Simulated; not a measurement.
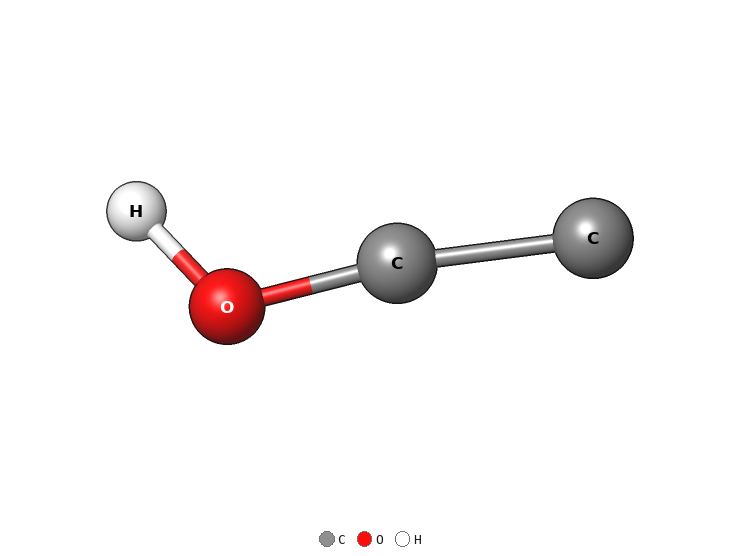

State: charge +1, singlet. Computed geometry: PBE0-D4/def2-TZVP optimisation. No frequency run is at hand to confirm it as a minimum. Level of theory: RKS PBE0-D4/def2-TZVPP.

Computed properties:

The species is C₂HO⁺.
- HOMO energy (Kohn–Sham orbital): −16.00 eV
- LUMO energy (Kohn–Sham orbital): −13.38 eV
- HOMO–LUMO gap: 2.62 eV

The PBE0-D4/def2-TZVPP run behind this (4 atoms in its input) took 1.3 s (wall time) on 2 threads of Arm Neoverse V1. The host was shared with other jobs. The program was a development build.
